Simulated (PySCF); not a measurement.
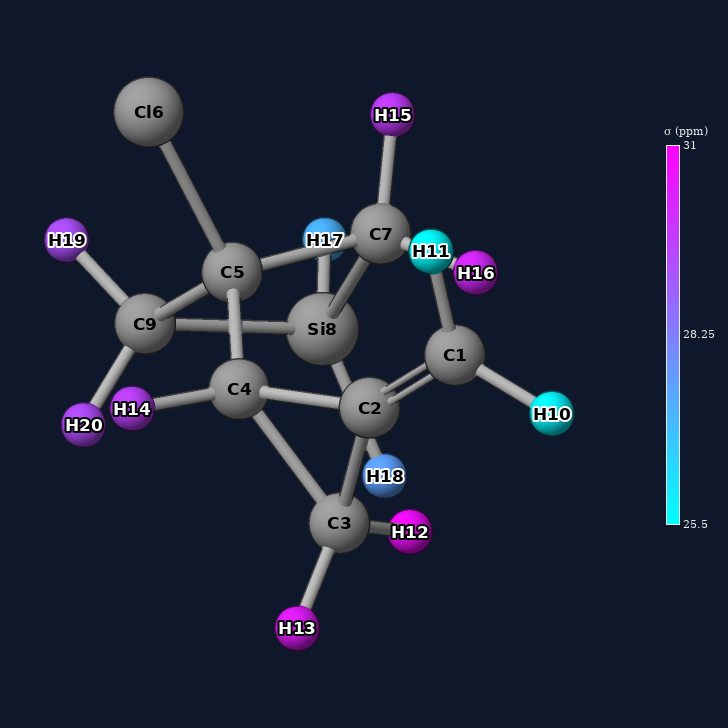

Atoms are coloured by their isotropic NMR shieldings (H only, the others grey). The computed structure is the end point of a GFN2-xTB optimisation. No frequency run is at hand to confirm it as a minimum. Properties computed with GIAO PBE0/pcSseg-1 NMR shielding, non-relativistic, gas phase (PySCF 2.14.0).

**Which H atom is the most shielded (lowest chemical shift)?**

H12 (30.69 ppm).

**Which H atom is the least shielded (highest chemical shift)?**

H11 (25.58 ppm).

**How wide is the range of H shifts?**

5.11 ppm.

List the isotropic NMR shieldings of the H atoms.

| atom | σ (ppm) |
| --- | --- |
| H10 | 25.72 |
| H11 | 25.58 |
| H12 | 30.69 |
| H13 | 30.38 |
| H14 | 29.58 |
| H15 | 29.69 |
| H16 | 30.10 |
| H17 | 27.12 |
| H18 | 27.53 |
| H19 | 29.24 |
| H20 | 29.36 |

The geometry is semi-empirical. Around Si such bond lengths and angles can be off by a tenth of an ångström or more and by several degrees, and values that hang on the shape move with them.

Time and hardware: the PBE0/pcSseg-1 NMR shielding run behind this (20 atoms in its input) needed 1.8 min of wall time on one thread of Arm Neoverse N1, with a peak memory of 1.1 GiB. The host was shared, so the time is rough.
